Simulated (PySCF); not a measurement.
## Electronic structure of C6H10F2SSi in real space

Input

```
{"job": {"kind": "nmr", "xc": "PBE0", "basis": "pcSseg-1"}, "charge": 0, "multiplicity": 1}
C      3.290421    -0.603729    -0.997082
S      1.755868    -1.583521    -0.904765
Si     0.598323    -0.374654     0.433603
C     -1.056843    -1.235432     0.762270
C     -2.198197    -0.208855     0.763054
C     -2.263091     0.526766    -0.539013
C     -1.221182     1.180539    -1.030397
F     -1.303070     1.782758    -2.242250
C      0.099655     1.317567    -0.353962
F     -0.008153     2.222686     0.705721
H      3.075019     0.386550    -1.382897
H      3.952917    -1.128705    -1.676402
H      3.740888    -0.541648    -0.012249
H      1.373778    -0.045084     1.630048
H     -1.040756    -1.754793     1.719371
H     -1.252515    -1.987986    -0.003298
H     -2.038078     0.500813     1.578263
H     -3.148837    -0.712366     0.942269
H     -3.185488     0.508300    -1.098537
H      0.824192     1.761471    -1.043082
```

Command:

```sh
OMP_NUM_THREADS=1 python probes_run.py task.json out
```

Geometry: GFN2-xTB.

Theory: PySCF, PBE0/pcSseg-1, SCF density, gas phase, non-relativistic.

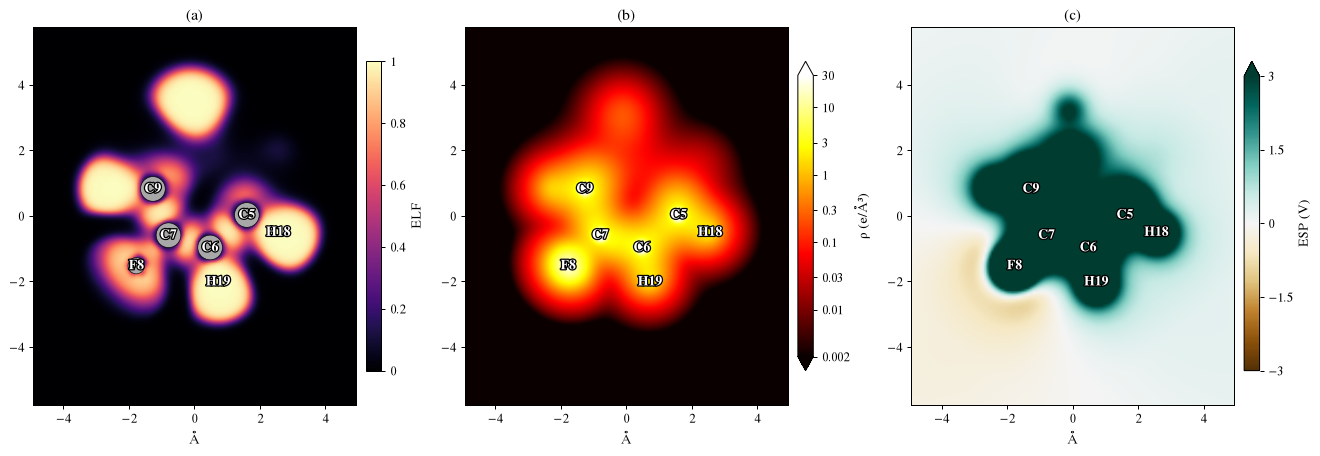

Figure 1. (a) electron localisation function; (b) electron density; (c) electrostatic potential on the plane of atoms C6, C5 and H18. Grey discs cover the atomic cores in the ELF map.

Describe what can be read from this map.

Answer. Atoms in the plane: C, F and H. C–C (1.32 Å): ρ at the midpoint is about 2.4 e/Å³; the ELF peaks at about 0.90 between the atoms: a multiple bond. C–F (1.36 Å): the density is about 2.2 e/Å³ at the midpoint, with its minimum of 1.7 e/Å³ about 0.5 Å from C; the ELF peaks at about 0.85 between the atoms; a polar covalent bond. C–H (1.08 Å): the density is about 2 e/Å³ at the midpoint; the ELF climbs to about 1 towards the hydrogen, as it does in any bond to H; an ordinary covalent bond to hydrogen. The ELF also peaks beside F8, away from the bonds: lone-pair regions. In this plane, outside the dense part of the molecule, the potential is most negative (−0.9 V) near F8.

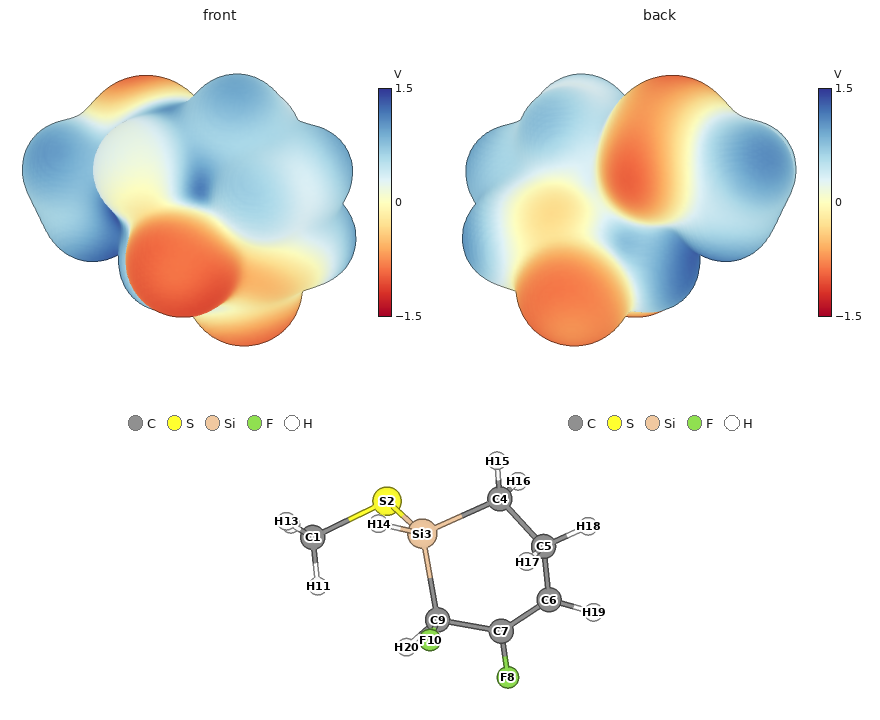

Figure 2. The electrostatic potential painted on the density surface at 0.002 e/bohr³, seen from the front and from behind; the colour scale runs from red (negative) to blue (positive). The bare structure is drawn below in the same view.

Describe the electrostatic potential map.

Answer. The most negative region (about −1.0 V) lies over F10, the most positive (about +1.3 V) over Si3, H11 and H20.

How polar is the molecule by this calculation?

Answer. Its dipole moment is 1.51 D.

The PBE0/pcSseg-1 NMR shielding run behind this (20 atoms in its input) took 2 min of wall time on one thread of Arm Neoverse N1, with a peak memory of 1.1 GiB. The host was shared, so the time is rough.
